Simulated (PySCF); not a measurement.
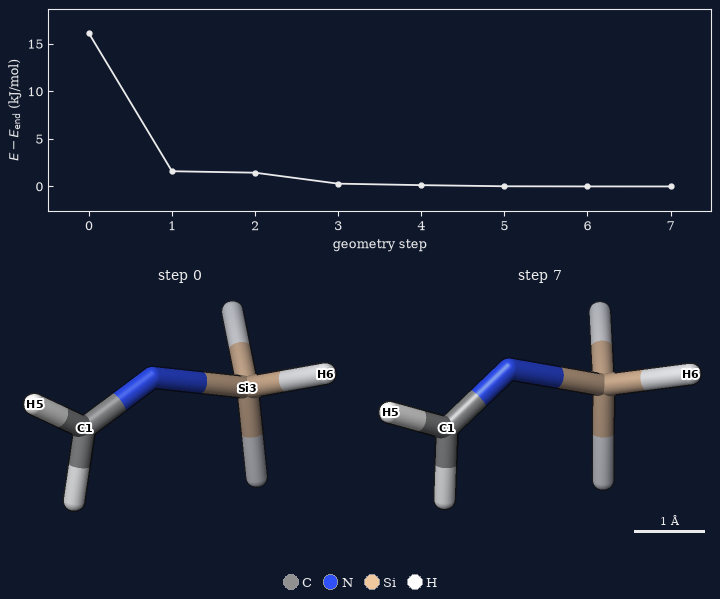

First and last geometry of a relaxation of CH5NSi, with the history of the run. The picture is a stick view, seen at a tilt.

The start comes from GFN2-xTB. Its atoms were then displaced at random by about 0.01 Å.

These are results of PySCF 2.14.0, density-fitted response routines, PBE0-D3(BJ)/def2-SVP geometry optimisation, gas phase, not measurements. 

Question: Read the history and describe the run.

Answer: It converged. The largest move after the best rigid fit is that of an H atom, 0.23 Å. By element the largest moves are H 0.23 Å, N 0.15 Å, Si 0.09 Å, C 0.04 Å. Some distances before and after: C–H 1.056 → 1.107 Å, H–Si 1.446 → 1.491 Å, H–Si 1.466 → 1.503 Å, N–Si 1.739 → 1.756 Å. Among the angles between lasting bonds that change: C–N–Si 135.9° → 124.9°, N–Si–H 102.2° → 108.0°, H–Si–H 114.3° → 109.3°. Over 7 geometry steps the energy falls by 16.1 kJ/mol. Cost: 11 s on 1 thread of Arm Neoverse V1 (shared host).

| step | E − E(0), kJ/mol |
| --- | --- |
| 0 | 0.00 |
| 1 | -14.51 |
| 2 | -14.66 |
| 3 | -15.82 |
| 4 | -15.97 |
| 5 | -16.09 |
| 6 | -16.11 |
| 7 | -16.11 |
